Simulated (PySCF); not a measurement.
Single-point calculation, with input and output: GaH3S2O

The run: single-point calculation of GaH3S2O, SMILES [OH][Ga]([SH])[SH]. Method and program: HF/cc-pVDZ, RHF (PySCF 2.14.0).

The geometry comes from this level: PBE0-D4/def2-TZVP.

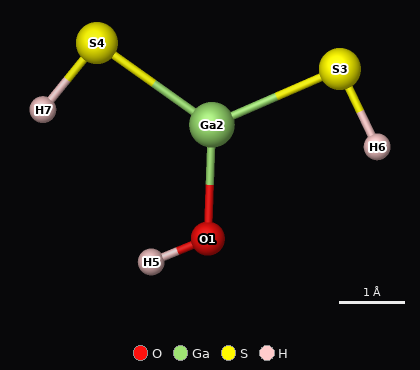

Fig. 1: The structure (ball-and-stick view, seen on its broad side; atoms are numbered from 1 in the order of the input). Sticks mark near contacts.

### Results in brief

| quantity | value |
| --- | --- |
| outcome | converged |
| total energy | −2795.007991 hartree |
| basis functions | 92 |
| HOMO | −10.35 eV |
| LUMO | 2.57 eV |
| dipole moment | 2.28 D |
| hardware | 1 thread of Arm Neoverse V1, 24 GiB of memory available, shared host |
| wall time | 3 s |
| peak memory | 0.17 GiB |

### Input (input.py)
```python
# [OH][Ga]([SH])[SH]
from pyscf import gto, scf

mol = gto.Mole()
mol.atom = '''
O   -1.345900   0.632100   0.190200
Ga   0.263800  -0.126000   0.092900
S    1.250500  -0.524600   2.000500
S    1.232600  -0.644600  -1.808500
H   -1.765800   0.796400  -0.656500
H    0.212000  -0.018300   2.688700
H    0.213900  -0.182900  -2.553100
'''
mol.basis = 'cc-pvdz'
mol.verbose = 4
mol.max_memory = 1860
mol.build()

mf = scf.RHF(mol)
mf.conv_tol = 1e-12
mf.kernel()

energy = mf.e_tot
print('E(%s) = %.9f' % ('HF', energy))
```

Command:
```bash
OMP_NUM_THREADS=1 python input.py
```

### Output
```
PySCF version 2.14.0

[INPUT] num. atoms = 7
[INPUT] num. electrons = 74
[INPUT] charge = 0
[INPUT] spin (= nelec alpha-beta = 2S) = 0
[INPUT] symmetry False subgroup None
[INPUT] Mole.unit = angstrom
[INPUT] Symbol           X                Y                Z      unit          X                Y                Z       unit  Magmom
[INPUT]  1 O     -1.345900000000   0.632100000000   0.190200000000 AA   -2.543382391052   1.194495883338   0.359425908892 Bohr   0.0
[INPUT]  2 Ga     0.263800000000  -0.126000000000   0.092900000000 AA    0.498509751660  -0.238105491695   0.175555556972 Bohr   0.0
[INPUT]  3 S      1.250500000000  -0.524600000000   2.000500000000 AA    2.363102518769  -0.991350324947   3.780397112192 Bohr   0.0
[INPUT]  4 S      1.232600000000  -0.644600000000  -1.808500000000 AA    2.329276421139  -1.218117459895  -3.417569696276 Bohr   0.0
[INPUT]  5 H     -1.765800000000   0.796400000000  -0.656500000000 AA   -3.336878390757   1.504977885604  -1.240605200777 Bohr   0.0
[INPUT]  6 H      0.212000000000  -0.018300000000   2.688700000000 AA    0.400621938408  -0.034581988080   5.080906631118 Bohr   0.0
[INPUT]  7 H      0.213900000000  -0.182900000000  -2.553100000000 AA    0.404212418044  -0.345630908183  -4.824659768627 Bohr   0.0

nuclear repulsion = 435.954699562794
number of shells = 30
number of NR pGTOs = 206
number of NR cGTOs = 92
basis = cc-pvdz
ecp = {}

******** <class 'pyscf.scf.hf.RHF'> ********
method = RHF
initial guess = minao
damping factor = 0
level_shift factor = 0
DIIS = <class 'pyscf.scf.diis.CDIIS'>
diis_start_cycle = 1
diis_space = 8
diis_damp = 0
SCF conv_tol = 1e-12
SCF conv_tol_grad = None
SCF max_cycles = 50
direct_scf = True
direct_scf_tol = 1e-13
Set gradient conv threshold to 1e-06
Initial guess from minao.
init E= -2794.63094153216
  HOMO = -0.318614984640432  LUMO = -0.00617205331711679  gap/eV = 8.50201
cycle= 1 E= -2794.9119895138  delta_E= -0.281  |g|= 0.598  |ddm|= 2.15
  HOMO = -0.379014973165892  LUMO = 0.0807480983665227  gap/eV = 12.51079
cycle= 2 E= -2794.97908274806  delta_E= -0.0671  |g|= 0.373  |ddm|= 0.68
  HOMO = -0.3809364848514  LUMO = 0.0914405654761879  gap/eV = 12.85403
cycle= 3 E= -2795.00664013245  delta_E= -0.0276  |g|= 0.0533  |ddm|= 0.239
  HOMO = -0.382146871736714  LUMO = 0.0957385585271444  gap/eV = 13.00392
cycle= 4 E= -2795.00783263102  delta_E= -0.00119  |g|= 0.0163  |ddm|= 0.0654
  HOMO = -0.380175569473177  LUMO = 0.0945514606732352  gap/eV = 12.91798
cycle= 5 E= -2795.00798108858  delta_E= -0.000148  |g|= 0.00374  |ddm|= 0.0277
  HOMO = -0.380580475217369  LUMO = 0.0947101172044404  gap/eV = 12.93332
cycle= 6 E= -2795.00799058229  delta_E= -9.49e-06  |g|= 0.00103  |ddm|= 0.00695
  HOMO = -0.38053222151988  LUMO = 0.0946161961743073  gap/eV = 12.92945
cycle= 7 E= -2795.00799143535  delta_E= -8.53e-07  |g|= 0.000254  |ddm|= 0.00227
  HOMO = -0.380521044138113  LUMO = 0.094633594899554  gap/eV = 12.92962
cycle= 8 E= -2795.0079914893  delta_E= -5.39e-08  |g|= 7.23e-05  |ddm|= 0.000593
  HOMO = -0.380524671676582  LUMO = 0.0946252411896724  gap/eV = 12.92949
cycle= 9 E= -2795.00799149371  delta_E= -4.41e-09  |g|= 2.38e-05  |ddm|= 0.00015
  HOMO = -0.38052049309235  LUMO = 0.0946269471708718  gap/eV = 12.92942
cycle= 10 E= -2795.00799149426  delta_E= -5.46e-10  |g|= 7.1e-06  |ddm|= 5.91e-05
  HOMO = -0.380521025229628  LUMO = 0.0946259506450633  gap/eV = 12.92941
cycle= 11 E= -2795.00799149432  delta_E= -6.18e-11  |g|= 1.76e-06  |ddm|= 1.83e-05
  HOMO = -0.380520778251685  LUMO = 0.0946261061782305  gap/eV = 12.92941
cycle= 12 E= -2795.00799149433  delta_E= -8.19e-12  |g|= 7.75e-07  |ddm|= 3.53e-06
  HOMO = -0.380520772980304  LUMO = 0.0946260961491467  gap/eV = 12.92940
cycle= 13 E= -2795.00799149433  delta_E= -1.82e-12  |g|= 2.69e-07  |ddm|= 1.03e-06
  HOMO = -0.380520775928678  LUMO = 0.0946260829605801  gap/eV = 12.92940
cycle= 14 E= -2795.00799149433  delta_E=    0  |g|= 5.79e-08  |ddm|= 4.29e-07
  HOMO = -0.380520780319762  LUMO = 0.0946260877178569  gap/eV = 12.92940
```

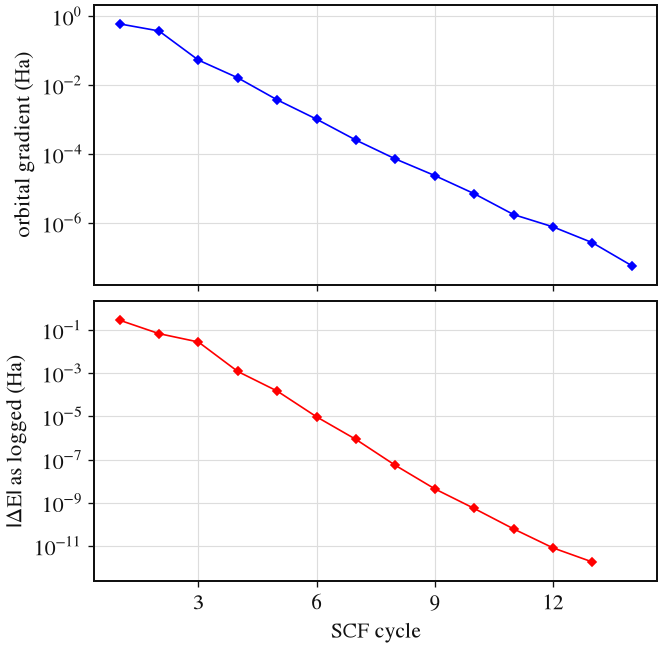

Fig. 2: Convergence of the self-consistent field: orbital gradient and size of the energy change against the SCF cycle. The residual falls at every step.

```
Extra cycle  E= -2795.00799149432  delta_E= 6.37e-12  |g|= 2.66e-08  |ddm|= 1e-07
converged SCF energy = -2795.00799149432
E(HF) = -2795.007991494
```

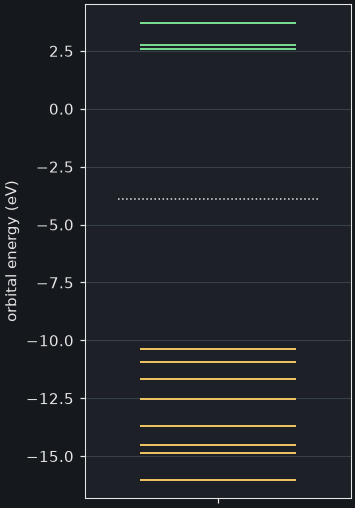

Fig. 3: Orbital energies near the frontier; the dotted line parts filled from empty levels, and levels within 0.02 eV of each other stand side by side. Highest filled −10.35 eV, lowest empty 2.57 eV, 12.92 eV apart.
